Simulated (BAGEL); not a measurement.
# HF/3-21G (density fitting with qzvpp-jkfit) run of AlBrF2 (SMILES [F][Al]([F])[Br])

Aim: the energy change on altering one bond length of AlBrF2 at HF/3-21G (density fitting with qzvpp-jkfit), from 2 runs. 

Program for the calculation: BAGEL 1.2.2.

3 further runs of the same task are left out: 2 for a known fault of the program, 1 that didn't finish.

## (1) The system as given

AlBrF2: 4 atoms, total charge 0, spin state singlet. SMILES: `[F][Al]([F])[Br]`. The coordinates come from a PBE0-D4/def2-TZVP relaxation.

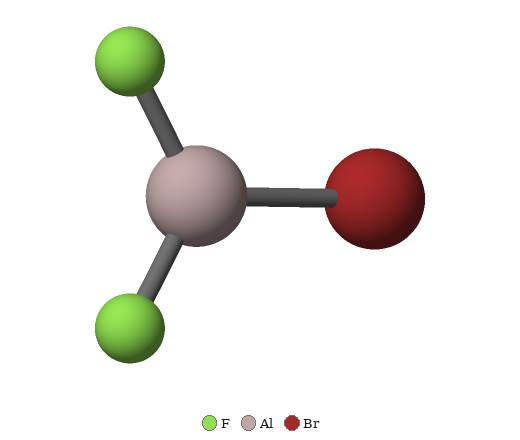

Viewed from a chosen angle; fluorine green, aluminium light grey, bromine red.

## (2) The energy at HF/3-21G (density fitting with qzvpp-jkfit)

Input file hf.json:

```json
{ "bagel" : [

{
  "title" : "molecule",
  "basis" : "3-21g",
  "df_basis" : "qzvpp-jkfit",
  "angstrom" : true,
  "geometry" : [
    { "atom" : "F", "xyz" : [       1.105700,       0.605500,       1.150400 ] },
    { "atom" : "Al", "xyz" : [       0.107900,      -0.091400,       0.063900 ] },
    { "atom" : "F", "xyz" : [       0.228300,      -1.696800,      -0.200400 ] },
    { "atom" : "Br", "xyz" : [      -1.386300,       1.122300,      -1.034100 ] }
  ]
},

{
  "title" : "hf"
},

{
  "title" : "print",
  "file" : "orbitals.molden",
  "orbitals" : true
}

]}
```

Run with:

```
$ BAGEL_NUM_THREADS=1 BAGEL hf.json > hf.out
```

The log of the run:

```text
* using 1 threads per process

  ===============================================================
  ===============================================================

  *** Geometry ***

  { "atom" : "F", "xyz" : [      2.089470,      1.144229,      2.173941 ] },
  { "atom" : "Al", "xyz" : [      0.203901,     -0.172721,      0.120753 ] },
  { "atom" : "F", "xyz" : [      0.431424,     -3.206487,     -0.378701 ] },
  { "atom" : "Br", "xyz" : [     -2.619727,      2.120840,     -1.954166 ] },

  Number of auxiliary basis functions:      548

  Since a DF basis is specified, we compute 2- and 3-index integrals:
    o Being stored without compression. Storage requirement is 0.012 GB

  Number of basis functions:       53
  Number of electrons      :       66

    * METHOD: MOLECULE                             0.23

  *** RHF ***

  === Nuclear Repulsion ===
   299.1985706325

      * DIIS with orbital gradients will be used.

  === RHF iteration (3-21g) ===
      0      -2998.48361014          0.02753829           0.07
      1      -2998.60656424          0.01631258           0.06
      2      -2998.65620347          0.00061894           0.06
      3      -2998.65644353          0.00012910           0.06
      4      -2998.65645721          0.00003705           0.06
      5      -2998.65645852          0.00000990           0.06
      6      -2998.65645862          0.00000160           0.06
      7      -2998.65645862          0.00000050           0.06
      8      -2998.65645862          0.00000019           0.06
      9      -2998.65645862          0.00000004           0.06
     10      -2998.65645862          0.00000001           0.06
    * SCF iteration converged.

    * Permanent dipole moment:
           (    0.011899,    -0.009914,     0.009317) a.u.

    * METHOD: HF                                   0.86

    * METHOD: PRINT                                0.01

  ===============================================================
```

It took 1.2 s on 1 thread of Arm Neoverse V1, shared host; peak memory 0.098 GiB.

## (3) The distorted shape

Input file job.json:

```json
{ "bagel" : [

{
  "title" : "molecule",
  "basis" : "3-21g",
  "df_basis" : "qzvpp-jkfit",
  "angstrom" : true,
  "geometry" : [
    { "atom" : "F", "xyz" : [       1.405018,       0.814555,       1.476326 ] },
    { "atom" : "Al", "xyz" : [       0.107900,      -0.091400,       0.063900 ] },
    { "atom" : "F", "xyz" : [       0.228300,      -1.696800,      -0.200400 ] },
    { "atom" : "Br", "xyz" : [      -1.386300,       1.122300,      -1.034100 ] }
  ]
},

{
  "title" : "hf"
},

{
  "title" : "print",
  "file" : "orbitals.molden",
  "orbitals" : true
}

]}
```

Run with:

```
$ BAGEL_NUM_THREADS=1 BAGEL job.json > job.out
```

The log of the run:

```text
* using 1 threads per process

  ===============================================================
  ===============================================================

  *** Geometry ***

  { "atom" : "F", "xyz" : [      2.655099,      1.539286,      2.789852 ] },
  { "atom" : "Al", "xyz" : [      0.203901,     -0.172721,      0.120753 ] },
  { "atom" : "F", "xyz" : [      0.431424,     -3.206487,     -0.378701 ] },
  { "atom" : "Br", "xyz" : [     -2.619727,      2.120840,     -1.954166 ] },

  Number of auxiliary basis functions:      548

  Since a DF basis is specified, we compute 2- and 3-index integrals:
    o Being stored without compression. Storage requirement is 0.012 GB

  Number of basis functions:       53
  Number of electrons      :       66

    * METHOD: MOLECULE                             0.24

  *** RHF ***

  === Nuclear Repulsion ===
   282.9665723429

      * DIIS with orbital gradients will be used.

  === RHF iteration (3-21g) ===
      0      -2998.35771082          0.02941733           0.07
      1      -2998.49304655          0.02003921           0.07
      2      -2998.57423315          0.00146051           0.06
      3      -2998.57522577          0.00073762           0.06
      4      -2998.57547771          0.00021450           0.06
      5      -2998.57552177          0.00006296           0.06
      6      -2998.57552590          0.00001511           0.06
      7      -2998.57552609          0.00000287           0.06
      8      -2998.57552609          0.00000121           0.06
      9      -2998.57552609          0.00000053           0.06
     10      -2998.57552609          0.00000011           0.06
     11      -2998.57552609          0.00000005           0.06
     12      -2998.57552609          0.00000001           0.06
     13      -2998.57552609          0.00000001           0.06
    * SCF iteration converged.

    * Permanent dipole moment:
           (    0.426328,     0.180123,     0.437257) a.u.

    * METHOD: HF                                   1.06

    * METHOD: PRINT                                0.01

  ===============================================================
```

It took 1.4 s on 1 thread of Arm Neoverse V1, shared host; peak memory 0.098 GiB.

## (4) What came out

At HF/3-21G (density fitting with qzvpp-jkfit):

| quantity | value |
| --- | --- |
| first shape: total energy | -2998.65646 Eh |
| first shape: dipole moment | 0.05 D |
| first shape: HOMO energy | -12.06 eV |
| first shape: LUMO energy | 1.92 eV |
| first shape: HOMO–LUMO gap | 13.98 eV |
| distorted shape: total energy | -2998.57553 Eh |
| distorted shape: dipole moment | 1.62 D |
| distorted shape: HOMO energy | -12.37 eV |
| distorted shape: LUMO energy | 0.92 eV |
| distorted shape: HOMO–LUMO gap | 13.29 eV |
| energy change with the F1–Al2 bond stretched from 1.631 to 2.121 Å | 2.202 eV |

With the F1–Al2 bond stretched from 1.631 to 2.121 Å the energy rises by 2.20 eV (212 kJ/mol). The first shape isn't relaxed at this level, so the change isn't measured from a minimum.
